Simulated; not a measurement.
# RePt2: one candidate structure

Where does RePt2 go from the start given, cubic Laves (C15) type (Fd-3m, No. 227)?

Computed with an electronic-structure code (DFT r2SCAN, scalar-relativistic, plane waves, PAW, unless a step's input says otherwise).

## 1. Starting point

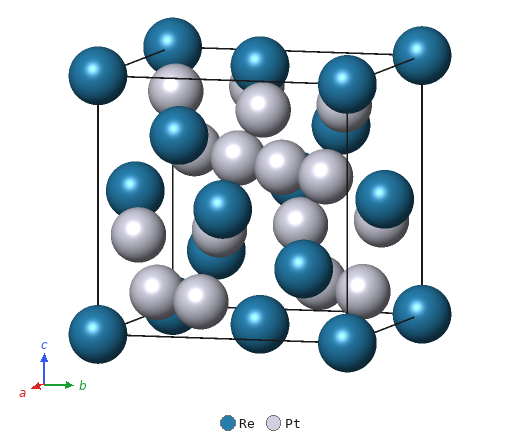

Start, viewed slightly off an axis; rhenium blue, platinum light grey. Atoms on the faces are drawn again on the opposite ones. The cell drawn here is the conventional one.

As a file:

```cif
data_structure
_symmetry_space_group_name_H-M 'P 1'
_symmetry_Int_Tables_number 1
_cell_length_a 5.0364
_cell_length_b 5.0364
_cell_length_c 5.0364
_cell_angle_alpha 60.000
_cell_angle_beta 60.000
_cell_angle_gamma 60.000
_cell_volume 90.33
loop_
_atom_site_label
_atom_site_type_symbol
_atom_site_fract_x
_atom_site_fract_y
_atom_site_fract_z
_atom_site_occupancy
Re1 Re 0.00000 0.00000 0.00000 1
Re2 Re 0.25000 0.25000 0.25000 1
Pt1 Pt 0.62500 0.62500 0.62500 1
Pt2 Pt 0.12500 0.62500 0.62500 1
Pt3 Pt 0.62500 0.62500 0.12500 1
Pt4 Pt 0.62500 0.12500 0.62500 1
```

## 2. Quick check of gap, pressure and forces

File input.yaml:

```yaml
crystal:
  lattice:
    - [0.0, 3.5612906293, 3.5612906293]
    - [3.5612906293, 0.0, 3.5612906293]
    - [3.5612906293, 3.5612906293, 0.0]
  atoms:
    - { symbol: Re, position: [0.0, 0.0, 0.0] }
    - { symbol: Re, position: [0.25, 0.25, 0.25] }
    - { symbol: Pt, position: [0.625, 0.625, 0.625] }
    - { symbol: Pt, position: [0.125, 0.625, 0.625] }
    - { symbol: Pt, position: [0.625, 0.625, 0.125] }
    - { symbol: Pt, position: [0.625, 0.125, 0.625] }
basis:
  ecutwfc: 500
kpoints:
  mp_grid: { grid: [4, 4, 4] }
hamiltonian:
  xc: r2scan
scf:
  occupations: { method: gaussian, width: 0.1 }
  lower_state_search: "off"
output:
  forces: true
  stress: true
  eigenvalues: true
```

The run is started by

```console
$ dft run input.yaml --threads 1 --pin off --max-ram 2560MiB --backend cpu --events-out ev --progress --plain --runs-dir out
```

The program printed, shortened:

```text
Warning: RAYON_NUM_THREADS=1 ignored (pool sized by the plan → 1); use --threads N
[...]
Pseudopotentials: kind: paw
Pseudopotential: Re, paw, valence charge 15, recommended cutoff 500 eV (meta_gga), Re.paw
Pseudopotential: Pt, paw, valence charge 18, recommended cutoff 500 eV (meta_gga), Pt.paw
Functional definition: r2SCAN
[...]
Crystal: 6 atoms, lattice volume = 90.334 Å³
Basis set: ecut = 500 eV, 2277 PW (Γ), exchange–correlation on 160×160×160 points (64 copies of the dense FFT grid, shifted against one another)
Bands: 62, of which v1, the nominal top of the filled ones, is band 51 counted from 1 (50 counted from 0)
Symmetry: 48 space group operations
[...]
SCF converged after 8 iterations
Free energy (F): -71904.875793 eV
[...]
E sigma→0 (E₀):  -71904.857417 eV
Entropy (-TS):   -0.036752 eV (-6.125 meV/atom)
Fermi energy:    23.900214 eV
[...]
--- Forces (eV/Å), atoms counted from 1 ---
  atom   1  Re    -0.00000000    -0.00000000    -0.00000000
  atom   2  Re     0.00000000     0.00000000    -0.00000000
  atom   3  Pt     0.00000000    -0.00000000    -0.00000000
  atom   4  Pt     0.00000000    -0.00000000     0.00000000
  atom   5  Pt     0.00000000    -0.00000000    -0.00000000
  atom   6  Pt     0.00000000    -0.00000000    -0.00000000
[...]
--- Stress (GPa, compression-positive) ---
       13.132781      -0.000000      -0.000000
        0.000000      13.132781       0.000000
        0.000000       0.000000      13.132781
  P = ⅓ Tr σ = 13.1328 GPa (131.328 kbar)
--- Band table (eV; the first three rows and the last of 8) ---
[...]
```

Wall time 3.9 s (1 thread of Intel Xeon 6975P-C (Granite Rapids), shared host); peak memory 0.68 GiB.

From the probe: pressure 13.1 GPa, largest force 0.00 eV/Å, gap on this mesh none (metal). Stress or forces are large, so a loose relaxation on a coarse mesh comes first.

(Continued in part 2 of 3.)
